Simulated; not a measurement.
# TiPd2: one candidate structure, part 3 of 3

Aim: relax TiPd2 from this start, Cu2Sb type (P4/nmm, No. 129), and see where it ends.

DFT PBE, scalar-relativistic, plane waves, PAW. Earlier steps stand in the parts before.

## 4. Full relaxation

Contents of input.yaml:

```yaml
crystal:
  lattice:
    - [3.794454637, 0.0, 0.0]
    - [0.0, 3.794454637, 0.0]
    - [0.0, 0.0, 6.763040581]
  atoms:
    - { symbol: Ti, position: [0.0, 0.5, 0.7236813154] }
    - { symbol: Ti, position: [0.5, 0.0, 0.2763186846] }
    - { symbol: Pd, position: [0.0, 0.0, 0.0] }
    - { symbol: Pd, position: [0.5, 0.5, 0.0] }
    - { symbol: Pd, position: [0.0, 0.5, 0.3522575328] }
    - { symbol: Pd, position: [0.5, 0.0, 0.6477424672] }
basis:
  ecutwfc: 420
kpoints:
  mp_grid: { grid: [10, 10, 6] }
hamiltonian:
  xc: pbe
scf:
  occupations: { method: gaussian, width: 0.1 }
output:
  forces: true
  stress: true
  eigenvalues: true
  write_density: true
  write_potential: true
  elf: true
  volumetric_format: npy
relax:
  adjacent_minimum: "off"
  f_tol: 0.01
  max_steps: 80
  cell: { stress_tol: 0.05 }
```

Run with:

```bash
> dft run input.yaml --threads 1 --pin off --max-ram 2560MiB --backend cpu --events-out ev --progress --plain --runs-dir out
```

What it wrote:

```text
Warning: RAYON_NUM_THREADS=1 ignored (pool sized by the plan → 1); use --threads N
Engine: dft, x86_64-unknown-linux-gnu
Pseudopotentials: kind: paw
Pseudopotential: Ti, paw, valence charge 12, recommended cutoff 420 eV (normal), Ti.paw
Pseudopotential: Pd, paw, valence charge 18, recommended cutoff 420 eV (normal), Pd.paw
Functional definition: PBE
  parameter kappa = 0.804
  parameter beta = 0.06672455060314922
  exchange = pbe_x(kappa = kappa, mu = beta*pi^2/3)
  correlation = pbe_c(beta = beta)
Crystal: 6 atoms, lattice volume = 97.373 Å³
Basis set: ecut = 420 eV, 1887 PW (Γ), exchange–correlation on 54×54×96 points (8 copies of the dense FFT grid, shifted against one another)
Bands: 58, of which v1, the nominal top of the filled ones, is band 48 counted from 1 (47 counted from 0)
Symmetry: 16 space group operations
Space group: P4/nmm (ITA 129), of the structure as read, at distance tolerance 4.6e-5 Å
k-points: 84 of 600
Non-local potential: Ti, projectors of the file, l = 0: 3, l = 1: 2, l = 2: 3, l = 3: 1
Non-local potential: Pd, projectors of the file, l = 0: 2, l = 1: 2, l = 2: 2, l = 3: 1
PAW form: soft (Blöchl's): semilocal exchange-correlation on the pseudo side does not see the compensation charge
PAW one-centre angular grid: Ti, 590 points (default); XC on 64 Gauss nodes
PAW one-centre angular grid: Pd, 590 points (default); XC on 64 Gauss nodes
Initial density: superposition of atomic densities (neutral atoms: chi_scale 0, normalization atom), corrected by the library's trained network
Initial wavefunctions: pseudopotential atomic-orbital guess
Functional: x = pbe(κ = 0.804, μ = 0.2195149727645171), c = pbe(β = 0.06672455060314922)
SCF iter   1: F=—  HF=-32893.456776 eV  |F-HF|=—  |Δ(HF+E_count)|=         —  Δρ=1.03e-2  dr2=2.33e-1  ethr=1.77e-3  ⟨swp⟩=4.5  Hψ=15915  notcnv=0
preconditioner: auto → Kerker (q_TF=auto, 2.722 Å⁻¹)  [metal: Δε(μ)=0.034 eV  Ē_g=4.630 eV  σ=0.100 eV  W_gap=0.19  n_scr=36 (ndim 8)  ℏωp=26.1 eV  f_vac=0.000  D(μ)=4.10/eV (n_scr^D=36)]
SCF iter   2: F=—  HF=-32893.440637 eV  |F-HF|=—  |Δ(HF+E_count)|=   1.61e-2  Δρ=4.48e-3  dr2=6.71e-2  ethr=2.43e-4  ⟨swp⟩=1.0  Hψ=5628  notcnv=0
SCF iter   3: F=—  HF=-32893.434199 eV  |F-HF|=—  |Δ(HF+E_count)|=   6.44e-3  Δρ=1.16e-3  dr2=8.64e-3  ethr=6.99e-5  ⟨swp⟩=1.5  Hψ=4818  notcnv=0
SCF iter   4: F=—  HF=-32893.433024 eV  |F-HF|=—  |Δ(HF+E_count)|=   1.17e-3  Δρ=3.57e-4  dr2=3.37e-4  ethr=9.00e-6  ⟨swp⟩=2.0  Hψ=5898  notcnv=0
SCF iter   5: F=—  HF=-32893.432967 eV  |F-HF|=—  |Δ(HF+E_count)|=   5.71e-5  Δρ=1.06e-4  dr2=2.30e-5  ethr=3.51e-7  ⟨swp⟩=2.0  Hψ=6627  notcnv=0
SCF iter   6: F=—  HF=-32893.432988 eV  |F-HF|=—  |Δ(HF+E_count)|=   2.12e-5  Δρ=4.22e-5  dr2=2.25e-6  ethr=2.39e-8  ⟨swp⟩=2.0  Hψ=6688  notcnv=0
SCF iter   7: F=—  HF=-32893.432988 eV  |F-HF|=—  |Δ(HF+E_count)|=   3.48e-7  Δρ=1.33e-5  dr2=1.89e-7  ethr=2.34e-9  ⟨swp⟩=2.0  Hψ=6617  notcnv=0
SCF iter   8: F=-32893.432988 eV  HF=-32893.432988 eV  |F-HF|=7.72e-9  |Δ(HF+E_count)|=   4.76e-9  Δρ=3.67e-6  dr2=1.60e-8  ethr=1.04e-10  ⟨swp⟩=11.1  Hψ=27423  notcnv=0
SCF 1 converged in 8 iterations: F = -32893.432988 eV  dr2 = 1.60e-8
relax step   1: F+E_penalty+E_count = -32893.43298799 eV  Δ(F+E_penalty+E_count) = +0.000e0 eV  max|allowed force component| = 9.634e-2 eV/Å  Δτ_max = 0.0000 Å  P = -0.049 GPa  Ω = 97.373 Å³  (8 SCF iters, dr2 threshold 1.00e-7 eV, accepted)
Crystal: 6 atoms, lattice volume = 97.489 Å³
Initial density: handed on by an earlier stage of this run
Initial wavefunctions: those handed on with the density
iter 1 solved again at ethr=9.02e-6 eV; its pass at ethr=3.10e-3 eV (dr2=8.66e-3 eV) is discarded
SCF iter   1: F=—  HF=-32893.436871 eV  |F-HF|=—  |Δ(HF+E_count)|=         —  Δρ=2.01e-3  dr2=8.56e-3  ethr=9.02e-6  ⟨swp⟩=2.1  Hψ=15685  notcnv=0
preconditioner: auto → Kerker (q_TF=auto, 2.721 Å⁻¹)  [metal: Δε(μ)=0.011 eV  Ē_g=4.648 eV  σ=0.100 eV  W_gap=0.06  n_scr=36 (ndim 8)  ℏωp=26.1 eV  f_vac=0.000  D(μ)=3.94/eV (n_scr^D=36)]
SCF iter   2: F=—  HF=-32893.435897 eV  |F-HF|=—  |Δ(HF+E_count)|=   9.75e-4  Δρ=1.20e-3  dr2=3.75e-3  ethr=8.92e-6  ⟨swp⟩=1.0  Hψ=4872  notcnv=0
SCF iter   3: F=—  HF=-32893.435251 eV  |F-HF|=—  |Δ(HF+E_count)|=   6.45e-4  Δρ=2.16e-4  dr2=1.60e-4  ethr=3.91e-6  ⟨swp⟩=2.0  Hψ=6672  notcnv=0
SCF iter   4: F=—  HF=-32893.435238 eV  |F-HF|=—  |Δ(HF+E_count)|=   1.34e-5  Δρ=8.24e-5  dr2=2.13e-5  ethr=1.67e-7  ⟨swp⟩=1.8  Hψ=5864  notcnv=0
SCF iter   5: F=—  HF=-32893.435236 eV  |F-HF|=—  |Δ(HF+E_count)|=   2.48e-6  Δρ=2.88e-5  dr2=3.04e-6  ethr=2.22e-8  ⟨swp⟩=2.1  Hψ=6043  notcnv=0
SCF iter   6: F=-32893.435235 eV  HF=-32893.435235 eV  |F-HF|=5.97e-8  |Δ(HF+E_count)|=   4.10e-7  Δρ=1.19e-5  dr2=1.16e-7  ethr=6.25e-10  ⟨swp⟩=9.0  Hψ=31029  notcnv=0
SCF 2 converged in 6 iterations: F = -32893.435235 eV  dr2 = 1.16e-7
relax step   2: F+E_penalty+E_count = -32893.43523516 eV  Δ(F+E_penalty+E_count) = -2.247e-3 eV  max|allowed force component| = 1.474e-2 eV/Å  Δτ_max = 0.0130 Å  P = -0.109 GPa  Ω = 97.489 Å³  energy of the carried Pulay correction = -3.618e-5 eV  (6 SCF iters, dr2 threshold 6.00e-7 eV, accepted)
Crystal: 6 atoms, lattice volume = 97.411 Å³
iter 1 solved again at ethr=2.02e-6 eV; its pass at ethr=3.10e-3 eV (dr2=1.94e-3 eV) is discarded
SCF iter   1: F=—  HF=-32893.435910 eV  |F-HF|=—  |Δ(HF+E_count)|=         —  Δρ=1.11e-3  dr2=1.99e-3  ethr=2.02e-6  ⟨swp⟩=2.3  Hψ=16321  notcnv=0
preconditioner: auto → Kerker (q_TF=auto, 2.722 Å⁻¹)  [metal: Δε(μ)=0.008 eV  Ē_g=4.648 eV  σ=0.100 eV  W_gap=0.04  n_scr=36 (ndim 8)  ℏωp=26.1 eV  f_vac=0.000  D(μ)=3.90/eV (n_scr^D=36)]
SCF iter   2: F=—  HF=-32893.435649 eV  |F-HF|=—  |Δ(HF+E_count)|=   2.61e-4  Δρ=6.26e-4  dr2=6.90e-4  ethr=2.02e-6  ⟨swp⟩=1.0  Hψ=4874  notcnv=0
SCF iter   3: F=—  HF=-32893.435508 eV  |F-HF|=—  |Δ(HF+E_count)|=   1.41e-4  Δρ=9.92e-5  dr2=3.06e-5  ethr=7.19e-7  ⟨swp⟩=2.0  Hψ=6631  notcnv=0
SCF iter   4: F=—  HF=-32893.435509 eV  |F-HF|=—  |Δ(HF+E_count)|=   4.82e-7  Δρ=3.91e-5  dr2=4.29e-6  ethr=3.19e-8  ⟨swp⟩=2.1  Hψ=6224  notcnv=0
SCF iter   5: F=—  HF=-32893.435508 eV  |F-HF|=—  |Δ(HF+E_count)|=   7.25e-7  Δρ=1.66e-5  dr2=8.96e-7  ethr=4.47e-9  ⟨swp⟩=2.1  Hψ=6794  notcnv=0
SCF iter   6: F=—  HF=-32893.435508 eV  |F-HF|=—  |Δ(HF+E_count)|=   1.28e-7  Δρ=5.17e-6  dr2=5.85e-8  ethr=9.33e-10  ⟨swp⟩=2.2  Hψ=6403  notcnv=0
SCF iter   7: F=-32893.435508 eV  HF=-32893.435508 eV  |F-HF|=6.55e-11  |Δ(HF+E_count)|=   6.59e-9  Δρ=1.95e-6  dr2=2.76e-9  ethr=5.66e-11  ⟨swp⟩=7.0  Hψ=25121  notcnv=0
SCF 3 converged in 7 iterations: F = -32893.435508 eV  dr2 = 2.76e-9
relax step   3: F+E_penalty+E_count = -32893.43550765 eV  Δ(F+E_penalty+E_count) = -2.725e-4 eV  max|allowed force component| = 4.783e-3 eV/Å  Δτ_max = 0.0066 Å  P = +0.035 GPa  Ω = 97.411 Å³  energy of the carried Pulay correction = -1.182e-5 eV  (7 SCF iters, dr2 threshold 5.44e-8 eV, accepted)
[... 11 lines left out ...]
relax step   4: F+E_penalty+E_count = -32893.43557845 eV  Δ(F+E_penalty+E_count) = -7.080e-5 eV  max|allowed force component| = 1.194e-2 eV/Å  Δτ_max = 0.0059 Å  P = -0.032 GPa  Ω = 97.464 Å³  energy of the carried Pulay correction = -2.833e-5 eV  (7 SCF iters, dr2 threshold 5.18e-8 eV, accepted)
[... 10 lines left out ...]
relax step   5: F+E_penalty+E_count = -32893.43561604 eV  Δ(F+E_penalty+E_count) = -3.759e-5 eV  max|allowed force component| = 4.287e-3 eV/Å  Δτ_max = 0.0006 Å  P = +0.026 GPa  Ω = 97.428 Å³  energy of the carried Pulay correction = -1.697e-5 eV  (6 SCF iters, dr2 threshold 9.94e-9 eV, accepted)
Initial wavefunctions: pseudopotential atomic-orbital guess (no wavefunctions were taken with the density)
iter 1 solved again at ethr=1.49e-8 eV; its pass at ethr=3.10e-3 eV (dr2=1.43e-5 eV) is discarded
SCF iter   1: F=—  HF=-32893.435626 eV  |F-HF|=—  |Δ(HF+E_count)|=         —  Δρ=3.57e-5  dr2=2.92e-8  ethr=1.49e-8  ⟨swp⟩=3.4  Hψ=28444  notcnv=0
preconditioner: auto → Kerker (q_TF=auto, 2.722 Å⁻¹)  [metal: Δε(μ)=0.002 eV  Ē_g=4.650 eV  σ=0.100 eV  W_gap=0.01  n_scr=36 (ndim 8)  ℏωp=26.1 eV  f_vac=0.000  D(μ)=3.87/eV (n_scr^D=36)]
SCF iter   2: F=—  HF=-32893.435638 eV  |F-HF|=—  |Δ(HF+E_count)|=   1.19e-5  Δρ=1.82e-5  dr2=7.65e-9  ethr=3.04e-11  ⟨swp⟩=2.0  Hψ=8927  notcnv=0
SCF iter   3: F=—  HF=-32893.435639 eV  |F-HF|=—  |Δ(HF+E_count)|=   1.13e-6  Δρ=4.84e-7  dr2=2.05e-10  ethr=7.97e-12  ⟨swp⟩=1.0  Hψ=4872  notcnv=0
SCF iter   4: F=—  HF=-32893.435639 eV  |F-HF|=—  |Δ(HF+E_count)|=  4.66e-10  Δρ=1.63e-7  dr2=8.61e-11  ethr=1.00e-12  ⟨swp⟩=1.0  Hψ=4872  notcnv=0
iter 5 did not close the SCF: its close was put off for the readings that it lacked (scf_convergence_deferred on its scf_iter line)
SCF iter   5: F=-32893.435639 eV  HF=-32893.435639 eV  |F-HF|=0.00e0  |Δ(HF+E_count)|=  1.46e-11  Δρ=5.84e-8  dr2=9.70e-12  ethr=1.00e-12  ⟨swp⟩=1.0  Hψ=4872  notcnv=0
iter 6 did not close the SCF: its close was put off for the readings that it lacked (scf_convergence_deferred on its scf_iter line)
SCF iter   6: F=-32893.435639 eV  HF=-32893.435639 eV  |F-HF|=0.00e0  |Δ(HF+E_count)|=    0.00e0  Δρ=2.80e-8  dr2=4.24e-13  ethr=1.00e-12  ⟨swp⟩=1.0  Hψ=4872  notcnv=0
iter 7 did not close the SCF: its close was put off for the readings that it lacked (scf_convergence_deferred on its scf_iter line)
SCF iter   7: F=-32893.435639 eV  HF=-32893.435639 eV  |F-HF|=7.28e-12  |Δ(HF+E_count)|=    0.00e0  Δρ=8.28e-9  dr2=2.67e-14  ethr=1.00e-12  ⟨swp⟩=1.0  Hψ=4872  notcnv=0
iter 8 did not close the SCF: its close was put off for the readings that it lacked (scf_convergence_deferred on its scf_iter line)
SCF iter   8: F=-32893.435639 eV  HF=-32893.435639 eV  |F-HF|=0.00e0  |Δ(HF+E_count)|=    0.00e0  Δρ=3.40e-9  dr2=5.40e-15  ethr=1.00e-12  ⟨swp⟩=1.0  Hψ=4872  notcnv=0
SCF iter   9: F=-32893.435639 eV  HF=-32893.435639 eV  |F-HF|=0.00e0  |Δ(HF+E_count)|=    0.00e0  Δρ=9.75e-10  dr2=6.48e-16  ethr=1.00e-12  ⟨swp⟩=2.0  Hψ=12081  notcnv=0
SCF 6 converged in 9 iterations: F = -32893.435639 eV  dr2 = 6.48e-16
relax step   6: F+E_penalty+E_count = -32893.43563939 eV  Δ(F+E_penalty+E_count) = -2.335e-5 eV  max|allowed force component| = 4.292e-3 eV/Å  Δτ_max = 0.0000 Å  P = +0.025 GPa  Ω = 97.428 Å³  stress off target by 4.63e-2 GPa  SCF on the basis re-selected at this cell (its energy is not comparable with the rows above)  (9 SCF iters)
basis re-selected at this cell: Δ(F+E_penalty+E_count) = -2.335e-5 eV, ΔP = -0.001 GPa vs the last step (what re-selecting the basis moved, of the pressure what is left beyond the Pulay correction that the steps carried, after the strain that the cell walked since its last selection, with what the two solves' SCF thresholds leave and, on support functions, any second-order correction that the steps lacked; it is no measure of the basis error at this ecutwfc). This SCF's stress stands 4.63e-2 GPa from its target on what of the cell is left free (relax.cell.stress_tol is 5.00e-2 GPa) and its largest allowed force component is 4.29e-3 eV/Å (relax.f_tol is 1.00e-2 eV/Å): within both
SCF converged after 9 iterations
Free energy (F): -32893.435639 eV
Harris-Foulkes:  -32893.435639 eV  (|F-HF|=0.00e0)
Internal energy: -32893.416305 eV  (E = F + TS)
E sigma→0 (E₀):  -32893.425972 eV
Entropy (-TS):   -0.019335 eV (-3.222 meV/atom)
Fermi energy:    17.192118 eV
--- Per-component energies (eV) ---
  E_band       = -1039.562289
  E_kinetic    = 2601.194873
  E_local      = -9788.788026  (includes V_loc(G=0)·N_el)
  E_nonlocal   = 878.190653
  E_hartree    = 4010.635654
  E_xc         = -871.780992
  E_vxc        = -1093.151143  (∫ρ·V_xc dr)
  E_paw        = -17094.416952  (= ΣΔE_a)
  E_vpaw       = -1658.281090  (= ΣTr[D̂ρ^β])
  E_aug_tail   = 0.001135  (compensation charges beyond the density's cutoff)
  E_ewald      = -12628.452651
  E_smearing   = -0.019335  (= −TS)
  E_closure    = -0.000000  (closes the sum)
  Σ components = -32893.435639   (vs F -32893.435639, Δ=0.00e0)
--- Forces (eV/Å), atoms counted from 1 ---
  atom   1  Ti     0.00000000    -0.00000000     0.00306277
  atom   2  Ti     0.00000000     0.00000000    -0.00306277
  atom   3  Pd     0.00000000     0.00000000     0.00000000
  atom   4  Pd    -0.00000000    -0.00000000    -0.00000000
  atom   5  Pd     0.00000000    -0.00000000    -0.00429192
  atom   6  Pd    -0.00000000     0.00000000     0.00429192
  max |Σ_I F_I| component: 5.55e-17 eV/Å
--- Stress (GPa, compression-positive) ---
        0.014296       0.000000       0.000000
        0.000000       0.014296      -0.000000
        0.000000      -0.000000       0.046338
  P = ⅓ Tr σ = 0.0250 GPa (0.250 kbar)
--- Band table (eV; the first three rows and the last of 84) ---
  k-point 0: bands = ["-67.7533", "-67.7013", "-67.6724", "-67.6702", "-40.4938", "-40.4912", "-33.5744", "-33.5744", "-33.5274", "-33.4603", "-33.4472", "-33.4182", "-33.3847", "-33.3847", "-33.3726", "-33.3726", "-33.3146", "-33.3146", "-16.7388", "-16.7388", "-16.7374", "-16.7374", "-16.7103", "-16.6977", "9.9903", "11.4443", "11.6307", "11.8719", "12.1734", "12.5586", "12.5586", "12.8580", "13.4210", "13.4572", "13.5502", "13.5502", "13.8346", "14.0769", "14.4085", "14.7248", "14.7248", "14.8353", "14.8353", "14.8825", "15.0602", "15.8520", "16.9807", "17.9691", "18.1840", "18.1840", "18.4475", "18.5220", "18.5868", "18.7263", "18.7263", "19.0115", "19.1964", "20.8594"]
  k-point 1: bands = ["-67.7532", "-67.7013", "-67.6724", "-67.6701", "-40.4937", "-40.4913", "-33.5744", "-33.5744", "-33.5291", "-33.4604", "-33.4442", "-33.4194", "-33.3852", "-33.3852", "-33.3721", "-33.3721", "-33.3147", "-33.3147", "-16.7391", "-16.7391", "-16.7372", "-16.7372", "-16.7095", "-16.6986", "10.0915", "11.4770", "11.6250", "11.8790", "12.2346", "12.4789", "12.4789", "12.6354", "13.3234", "13.3713", "13.7103", "13.7103", "13.8651", "13.8792", "14.1337", "14.6050", "14.6050", "14.9389", "14.9389", "15.1359", "15.5353", "15.8522", "16.9807", "17.9916", "18.0170", "18.0814", "18.0814", "18.5295", "18.5295", "18.5694", "19.0203", "19.0871", "19.1863", "21.2828"]
  k-point 2: bands = ["-67.7532", "-67.7013", "-67.6725", "-67.6700", "-40.4934", "-40.4916", "-33.5743", "-33.5743", "-33.5324", "-33.4603", "-33.4371", "-33.4232", "-33.3861", "-33.3861", "-33.3711", "-33.3711", "-33.3148", "-33.3148", "-16.7394", "-16.7394", "-16.7368", "-16.7368", "-16.7073", "-16.7010", "10.3648", "11.4965", "11.5739", "11.8936", "12.2226", "12.3575", "12.3575", "12.4115", "13.0226", "13.2902", "13.6020", "13.9493", "13.9647", "14.0325", "14.0325", "14.4785", "14.4785", "14.9932", "14.9932", "15.2660", "15.8525", "16.3739", "16.9807", "17.6061", "17.8312", "17.8312", "18.0429", "18.3032", "18.3032", "18.5290", "19.0420", "19.1619", "19.7727", "22.1924"]
  k-point 83: bands = ["-67.7269", "-67.7269", "-67.6711", "-67.6711", "-40.4904", "-40.4904", "-33.6064", "-33.6064", "-33.4956", "-33.4956", "-33.4355", "-33.4355", "-33.3857", "-33.3857", "-33.3739", "-33.3739", "-33.2913", "-33.2913", "-16.7584", "-16.7584", "-16.7543", "-16.7543", "-16.6996", "-16.6996", "11.8410", "11.8410", "12.1801", "12.1801", "12.9824", "12.9824", "13.1946", "13.1946", "13.5506", "13.5506", "13.9806", "13.9806", "14.3572", "14.3572", "14.5780", "14.5780", "15.1680", "15.1680", "15.3813", "15.3813", "15.4050", "15.4050", "16.7717", "16.7717", "16.7827", "16.7827", "17.9327", "17.9327", "18.4755", "18.4755", "18.5865", "18.5865", "20.2641", "20.2641"]
--- Relaxed structure (5 steps of the walk, 5 accepted, 1 SCFs on fresh bases) ---
  F+E_penalty+E_count = -32893.43563939 eV   max|allowed force component| = 4.292e-3 eV/Å   (the final SCF, on the basis selected at the relaxed cell)
  cell:  # Å, volume = 97.4276 Å³
    - [3.792097197063675, 1.3501909787669595e-33, -3.3357659475418995e-33]
    - [1.3501909787669595e-33, 3.792097197063675, -8.736529862609738e-34]
    - [-5.379259622302595e-33, -1.5571541011928567e-33, 6.775217959202237]
  atoms:
    - { symbol: Ti, position: [-7.80115849091563e-34, 0.49999999999999994, 0.7264924693139043] }
    - { symbol: Ti, position: [0.49999999999999994, 7.50772284452741e-35, 0.2735075306860958] }
    - { symbol: Pd, position: [8.076089186630718e-34, -7.401980269252376e-36, 1.0687521975755878e-19] }
    - { symbol: Pd, position: [0.49999999999999994, 0.49999999999999994, 1.068752197575606e-19] }
    - { symbol: Pd, position: [8.90881196692161e-35, 0.49999999999999994, 0.3557667676066618] }
    - { symbol: Pd, position: [0.49999999999999994, -3.278019833526053e-35, 0.6442332323933381] }
```

Wall time 89 s (1 thread of Intel Xeon 6975P-C (Granite Rapids), shared host); peak memory 0.64 GiB.

The steps of the relaxation:

```csv
step,energy from step 1 (eV/cell),largest force component (eV/Å),pressure (GPa),volume (Å³)
1,0.0000,0.0963,-0.05,97.37
2,-0.0022,0.0147,-0.11,97.49
3,-0.0025,0.0048,0.03,97.41
4,-0.0026,0.0119,-0.03,97.46
5,-0.0026,0.0043,0.03,97.43
6,-0.0027,0.0043,0.02,97.43
```

Step 1 is the start. Step 6 repeats the geometry before it on a plane-wave basis chosen anew for that cell, so its energy need not be comparable with the rows above.

|  | before | after | change |
| --- | --- | --- | --- |
| a (Å) | 3.794 | 3.792 | -0.1 % |
| b (Å) | 3.794 | 3.792 | -0.1 % |
| c (Å) | 6.763 | 6.775 | +0.2 % |
| volume (Å³/atom) | 16.23 | 16.24 | +0.1 % |
| shortest distance (Å) | 2.512 | 2.512 | 0.0 % |
| space group (0.01 Å) | P4/nmm | P4/nmm | same |

The run keeps the 16 symmetry operations of the start, so it could not have lowered the symmetry.

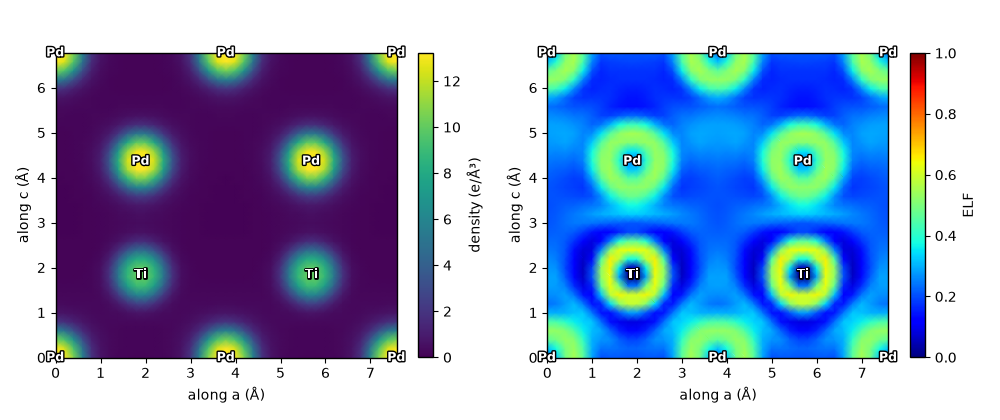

Density (left) and ELF (right) in a lattice plane of the grid's cell (edges 3.79 and 6.78 Å, at 0.000 of the third edge), which holds Ti and Pd. Only atoms in the plane are labelled. Both are smooth fields of the valence electrons: close to the nuclei they are not physical.

## 5. Results

What follows sums up all 3 parts. Changes of volume or cell count from the first structure of part 1.

Formation energies count from the elements, computed with the same settings in runs not shown here.

| quantity | value |
| --- | --- |
| cell | a = 3.792 Å, b = 3.792 Å, c = 6.775 Å, α = 90.00°, β = 90.00°, γ = 90.00° |
| space group | P4/nmm (No. 129) |
| volume | 16.24 Å³/atom |
| gap on the mesh | none (metal) |
| formation energy from the elements | -0.448 eV/atom |

The space group stayed P4/nmm, and from the first guess the volume went from 14.66 to 16.24 Å³/atom. With -0.45 eV/atom it lies under the elements, which doesn't yet make it stable against other compounds of them.
